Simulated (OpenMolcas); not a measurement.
**Run report: CuF, geometry relaxation (part 1 of 3)**

CuF, SMILES [F][Cu], computed with CASSCF/ANO-RCC-VDZP, DKH2 (OpenMolcas 26.06).

The geometry comes from this level: PBE0-D4/def2-TZVP.

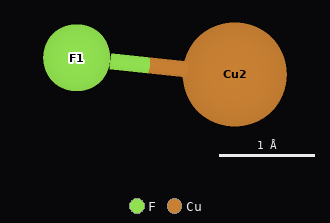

Fig. 1: The input geometry (ball-and-stick view, seen at a tilt; atoms are numbered from 1 in the order of the input). Sticks mark near contacts. Bond lengths as drawn: Cu–F 1.76 Å.

**Input file**
```
>>> EXPORT MOLCAS_PRINT=2
&GATEWAY
Coord=struct.xyz
Basis=ANO-RCC-VDZP
Group=NoSym
>>> COPY $CurrDir/step2.RasOrb $Project.RasOrb
>>> EXPORT MOLCAS_MAXITER=40
>>> Do While
&SEWARD
&RASSCF
FileOrb=$Project.RasOrb
Spin=1
Nactel=10 0 0
Inactive=14
Ras2=9
OrbListing=Nothing
OrbAppear=Compact
&SLAPAF
>>> EndDo
```

**File struct.xyz**
```
2

F      0.751010    -0.268940     0.377080
Cu    -0.751010     0.268940    -0.377080
```

Hardware: 1 thread of Arm Neoverse V2, 24 GiB of memory available, shared host.

Launched with:
```bash
export MOLCAS_MEM=1860
pymolcas step3.inp > step3.log
```

**Log**
```
--- Start Module: gateway ---

                                              &GATEWAY

                       available to each process: 1.9 GB of memory, 1 thread

++    Symmetry information:
      ---------------------

                    Character Table for C1

                             E
                    a        1  x, y, xy, Rz, z, xz, Ry, yz, Rx, I
--

++    Basis set information:
      ----------------------

      Basis set label: F.ANO-RCC...3S2P1D.

      Electronic valence basis set:
      ------------------
      Associated Effective Charge   9.000000 au
      Associated Actual Charge      9.000000 au
      Nuclear Model: Point charge

      Shell  nPrim  nBasis  Cartesian Spherical Contaminant
         s      14       3        X
         p       9       2        X
         d       4       1                 X

      Basis set label: CU.ANO-RCC...5S4P2D1F.

      Electronic valence basis set:
      ------------------
      Associated Effective Charge  29.000000 au
      Associated Actual Charge     29.000000 au
      Nuclear Model: Point charge

      Shell  nPrim  nBasis  Cartesian Spherical Contaminant
         s      21       5        X
         p      15       4        X
         d      10       2                 X
         f       6       1                 X
--

++    Molecular structure info:
      -------------------------

                    ************************************************
                    **** Cartesian Coordinates / bohr, angstrom ****
                    ************************************************

     Center  Label                x              y              z                     x              y              z
        1      F1               1.419203      -0.508223       0.712578              0.751010      -0.268940       0.377080
        2      CU2             -1.419203       0.508223      -0.712578             -0.751010       0.268940      -0.377080
--

            Nuclear Potential Energy             78.26594492 au

--- Stop Module: gateway /rc=_RC_ALL_IS_WELL_ ---

>>> COPY step2.RasOrb step3.RasOrb

>>> EXPORT MOLCAS_MAXITER = 40

--- Start Module: seward ---

                                              &SEWARD

                       available to each process: 1.9 GB of memory, 1 thread

               SEWARD will generate:
                  Multipole Moment integrals up to order  2
                  Kinetic Energy integrals
                  Nuclear Attraction integrals (point charge)
                  One-Electron Hamiltonian integrals
                  Velocity integrals
                  Relativistic Douglas-Kroll-Hess integrals:
                    - Parametrization         : EXP
                    - DKH order of Hamiltonian: 2
                    - DKH order of Properties : 0
                         - multipole moment operators
                         - electric potential operators
                         - contact operators
                  Orbital angular momentum around ( -0.7610   0.2725  -0.3821 )
                  Velocity quadrupole around ( -0.7610   0.2725  -0.3821 )
                  Atomic mean-field integrals
                  Two-Electron Repulsion integrals

                   Integrals are discarded if absolute value <: 1.00E-14
                   Integral cutoff threshold is set to       <: 1.00E-16

            Nuclear Potential Energy             78.26594492 au

      Basis set specifications :
      Symmetry species         a
      Basis functions           48

--- Stop Module: seward /rc=_RC_ALL_IS_WELL_ ---
--- Module seward spent 2 seconds ---

--- Start Module: rasscf ---

                                              &RASSCF

                       available to each process: 1.9 GB of memory, 1 thread

      Header of the ONEINT file:
      --------------------------

      OrdInt status: non-squared

      Cartesian coordinates in angstrom:
      -----------------------------------------------------
      No.  Label        X            Y            Z
      -----------------------------------------------------
       1   F1         0.75101000  -0.26894000   0.37708000
       2   CU2       -0.75101000   0.26894000  -0.37708000
      -----------------------------------------------------
      Nuclear repulsion energy =   78.26594492

++    Wave function specifications:
      -----------------------------

      Number of closed shell electrons          28
      Number of electrons in active shells      10
      Max number of holes in RAS1 space          0
      Max nr of electrons in RAS3 space          0
      Number of inactive orbitals               14
      Number of active orbitals                  9
      Number of secondary orbitals              25
      Spin quantum number                      0.0
      State symmetry                             1
--

++    Orbital specifications:
      -----------------------

      Symmetry species                           1
                                                 a
      Frozen orbitals                            0
      Inactive orbitals                         14
      Active orbitals                            9
      RAS1 orbitals                              0
      RAS2 orbitals                              9
      RAS3 orbitals                              0
      Secondary orbitals                        25
      Deleted orbitals                           0
      Number of basis functions                 48
--

++    CI expansion specifications:
      ----------------------------

      Number of CSFs                          5292
      Number of spin combinations             8001
      Number of determinants                 15876
      Number of root(s) required                 1
      Root chosen for geometry opt.              1
      CI root used                               1

      highest root included in the CI            1
      max. size of the explicit Hamiltonian    200
--

++    Optimization specifications:
      ----------------------------

      RASSCF algorithm: Conventional
      Maximum number of macro iterations       200
      Maximum number of SX iterations          100
      Threshold for RASSCF energy            1.000E-08
      Threshold for max MO rotation          1.000E-01
      Threshold for max BLB element          1.000E-04
      Level shift parameter                  5.000E-01
      Make Quasi-Newton update
--

      The MO-coefficients are taken from the file:
      step3.RasOrb
      Title: RASSCF average (pseudo-natural) orbitals

      Total molecular charge    0.00

      ************************************************************************************************************************
      *                                            Wave function control section                                             *
      ************************************************************************************************************************

                                         RASSCF iterations: Energy and convergence statistics
                                         ----------------------------------------------------

          iter iter root      energy       change     param      element    value   shift minimum  type update hh:mm:ss
 Nr of preliminary CI iterations:   5
      Total energies have been shifted. Add                -1000.00 au
        1   1   41    1  -752.77666317    0.00E+00  -1.22E-01*  20  30 1 -7.96E-02*  0.00   0.00    SX    NO    0:00:00
        2   4   14    1  -752.79574794   -1.91E-02* -3.55E-02   20  30 1 -2.08E-02*  0.00   0.00    SX    NO    0:00:00
        3   4   16    1  -752.79787771   -2.13E-03* -2.23E-02   20  30 1 -1.66E-02*  0.00   0.00    SX    NO    0:00:00
        4   4   16    1  -752.79865544   -7.78E-04* -1.37E-02   13  29 1  1.50E-02*  0.00   0.00    SX    NO    0:00:00
        5   6   16    1  -752.79966944   -1.01E-03* -4.51E-02   20  30 1 -1.42E-02*  0.00   1.10    QN   YES    0:00:00
        6   6   15    1  -752.80149713   -1.83E-03* -7.81E-02   13  29 1 -2.12E-02*  0.00   1.22    QN   YES    0:00:00
        7   6   19    1  -752.80344283   -1.95E-03* -6.77E-02   13  29 1 -1.52E-02*  0.00   1.29    QN   YES    0:00:00
        8   6   19    1  -752.80438282   -9.40E-04* -1.33E-01*  12  31 1  1.39E-02*  0.00   1.58    QN   YES    0:00:00
        9   6   22    1  -752.80634721   -1.96E-03*  2.55E-02   17  32 1 -1.43E-02*  0.00   1.01    QN   YES    0:00:00
       10   4   33    1  -752.80673979   -3.93E-04*  2.91E-01*  13  29 1  4.42E-02*  0.00   1.44    QN   YES    0:00:00
       11   7   30    1  -752.80552766    1.21E-03*  8.95E-02   17  32 1  7.05E-02*  0.00   0.43    LS   YES    0:00:00
       12   5   24    1  -752.80673296   -1.21E-03*  9.83E-02   12  31 1  8.28E-02*  0.00   2.50    LS   YES    0:00:00
       13   5   22    1  -752.80731069   -5.78E-04*  6.72E-02   13  29 1  8.39E-02*  0.00   0.94    QN   YES    0:00:00
       14   5   23    1  -752.80769015   -3.79E-04*  1.45E-02   12  31 1  4.55E-02*  0.00   1.70    QN   YES    0:00:00
       15   5   22    1  -752.80820419   -5.14E-04*  2.43E-02   12  31 1  5.30E-02*  0.00   1.42    QN   YES    0:00:00
       16   5   25    1  -752.80874534   -5.41E-04*  1.01E-02   12  31 1  3.81E-02*  0.00   1.10    QN   YES    0:00:00
       17   4   22    1  -752.80910850   -3.63E-04* -2.32E-01*  12  31 1  4.23E-02*  0.00   1.61    QN   YES    0:00:00
       18   5   49    1  -752.80691827    2.19E-03* -8.37E-02    7  20 1 -3.12E-02*  0.00   0.32    LS   YES    0:00:00
       19   4   34    1  -752.80900879   -2.09E-03* -6.60E-02    7  20 1 -2.14E-02*  0.00   1.99    LS   YES    0:00:00
       20   4   33    1  -752.80962254   -6.14E-04* -3.25E-02   13  29 1  2.73E-02*  0.00   1.16    QN   YES    0:00:00
       21   5   49    1  -752.80928905    3.33E-04* -2.07E-02   13  29 1  4.89E-02*  0.00  -0.50    SX   YES    0:00:00
       22   5   29    1  -752.81028820   -9.99E-04*  6.83E-02   13  29 1 -1.92E-02*  0.00   0.77    QN   YES    0:00:00
       23   5   25    1  -752.81061574   -3.28E-04*  7.99E-02   17  32 1 -1.45E-02*  0.00   2.50    LS   YES    0:00:00
       24   5   25    1  -752.81053892    7.68E-05*  3.55E-02   17  32 1 -1.59E-02*  0.00   0.30    LS   YES    0:00:00
       25   5   25    1  -752.81063047   -9.16E-05*  1.40E-01*  17  32 1 -1.52E-02*  0.00   1.46    QN   YES    0:00:00
       26   6   29    1  -752.80983760    7.93E-04*  6.62E-02   10  40 1 -1.27E-02*  0.00   0.17    LS   YES    0:00:00
       27   5   25    1  -752.81054382   -7.06E-04*  1.03E-01*  17  32 1 -1.33E-02*  0.00   1.70    QN   YES    0:00:00
       28   5   24    1  -752.81048326    6.06E-05*  3.86E-02    9  39 1  1.79E-02*  0.00   0.40    LS   YES    0:00:00
       29   5   24    1  -752.81068758   -2.04E-04* -3.02E-02   13  29 1  1.36E-02*  0.00   1.38    QN   YES    0:00:00
       30   4   25    1  -752.81079725   -1.10E-04*  2.66E-02   17  32 1 -4.07E-03*  0.00   0.78    QN   YES    0:00:00
       31   4   25    1  -752.81088232   -8.51E-05*  3.60E-02   17  47 1  2.93E-03*  0.00   2.50    LS   YES    0:00:00
       32   5   24    1  -752.81088256   -2.45E-07*  4.72E-03   13  29 1  6.63E-03*  0.00   0.46    SX   YES    0:00:00
       33   7   21    1  -752.81096403   -8.15E-05* -7.37E-03    9  39 1 -2.99E-03*  0.00   0.92    QN   YES    0:00:00
       34   4   20    1  -752.81096911   -5.08E-06* -1.07E-02   12  31 1  2.67E-03*  0.00   2.50    LS   YES    0:00:00
       35   5   22    1  -752.81095997    9.14E-06*  1.86E-03   13  29 1  5.08E-03*  0.00   0.07    SX   YES    0:00:00
       36   5   20    1  -752.81098418   -2.42E-05* -5.49E-03   17  32 1 -1.27E-03*  0.00   0.97    QN   YES    0:00:00
       37   4   19    1  -752.81098927   -5.08E-06* -2.55E-02   12  31 1  7.38E-04*  0.00   1.50    QN   YES    0:00:00
       38   6   21    1  -752.81099662   -7.36E-06* -6.20E-03   12  31 1 -4.02E-03*  0.00   0.72    QN   YES    0:00:00
       39   5   20    1  -752.81099956   -2.94E-06* -8.71E-03   13  29 1  3.20E-03*  0.00   0.56    QN   YES    0:00:00
       40   5   21    1  -752.81100474   -5.17E-06* -1.26E-02   17  32 1  8.77E-04*  0.00   2.50    LS   YES    0:00:00
       41   5   21    1  -752.81101143   -6.70E-06* -7.02E-02   12  31 1 -8.28E-04*  0.00   1.56    QN   YES    0:00:00
       42   6   23    1  -752.81104429   -3.29E-05* -7.81E-02   14  28 1  5.70E-03*  0.00   1.14    QN   YES    0:00:00
       43   5   23    1  -752.81108424   -3.99E-05* -2.82E-01*  14  28 1  6.90E-03*  0.00   1.43    QN   YES    0:00:00
       44   6   26    1  -752.81106415    2.01E-05* -9.48E-02   14  28 1  2.03E-02*  0.00   0.56    QN   YES    0:00:00
       45   5   25    1  -752.81114617   -8.20E-05*  1.06E-02   14  28 1  7.97E-03*  0.00   2.50    SX   YES    0:00:00
       46   4   23    1  -752.81122124   -7.51E-05*  2.98E-02   17  32 1  3.13E-03*  0.00   0.94    QN   YES    0:00:00
       47   4   22    1  -752.81124206   -2.08E-05*  4.15E-02   18  28 1 -1.61E-03*  0.00   2.50    QN   YES    0:00:00
       48   4   20    1  -752.81125496   -1.29E-05*  3.40E-03   18  28 1 -1.04E-03*  0.00   0.96    QN   YES    0:00:00
       49   4   21    1  -752.81125658   -1.62E-06*  3.60E-03   13  29 1 -1.58E-03*  0.00   1.04    QN   YES    0:00:00
       50   4   19    1  -752.81125736   -7.81E-07* -1.62E-03   18  28 1  9.82E-04*  0.00   0.63    QN   YES    0:00:00
       51   4   17    1  -752.81125802   -6.58E-07*  5.17E-04   18  28 1  2.19E-04*  0.00   1.35    QN   YES    0:00:00
       52   3   16    1  -752.81125809   -7.70E-08*  7.50E-04   13  29 1 -1.73E-04*  0.00   1.45    QN   YES    0:00:00
       53   3   14    1  -752.81125814   -4.80E-08*  2.58E-04   13  29 1 -9.21E-05   0.00   1.18    QN   YES    0:00:00
       54   2   14    1  -752.81125816   -1.80E-08*  3.72E-04   13  29 1 -7.68E-05   0.00   1.56    QN   YES    0:00:00
       55   3   13    1  -752.81125817   -1.09E-08*  1.86E-04   14  28 1 -3.31E-05   0.00   0.89    QN   YES    0:00:00
       56   1   12    1  -752.81125817   -2.85E-09   1.36E-04   14  20 1  8.59E-06   0.00   2.50    QN   YES    0:00:00
      Convergence after 56 iterations
       57   1   12    1  -752.81125818   -1.42E-09   1.36E-04   18  28 1  9.44E-06   0.00   2.50    QN   YES    0:00:00

      ************************************************************************************************************************
                                                      Wave function printout:
                       occupation of active orbitals, and spin coupling of open shells (u,d: Spin up or down)
      ************************************************************************************************************************

      Note: transformation to natural orbitals
      has been made, which may change the order of the CSFs.

      printout of CI-coefficients larger than  0.05 for root  1
      energy=   -1752.811258
      conf/sym  111111111     Coeff  Weight
             1  222220000  -0.97731 0.95513
            15  222200002   0.07401 0.00548
           120  2u22d0u0d   0.06022 0.00363
           122  2u22u0d0d  -0.06207 0.00385
           165  u222d00ud  -0.05974 0.00357
           168  u222u00dd   0.06128 0.00375
           529  202220200   0.06397 0.00409
           584  ud2220ud0  -0.05568 0.00310
           640  022220020   0.06183 0.00382
           907  uu2220dd0  -0.06181 0.00382

      Natural orbitals and occupation numbers for root  1
      sym 1:   1.975677   1.974962   1.999146   1.987463   1.970416   0.009311   0.024910   0.024957   0.033157

      ************************************************************************************************************************
      *                                                    Final results                                                     *
      ************************************************************************************************************************

++    Final optimization conditions:
      ------------------------------
```

Cost: the OpenMolcas run behind this (2 atoms in its input) took 61 s of wall time on one thread of Arm Neoverse V2. The machine was shared with other jobs, which can slow a run.
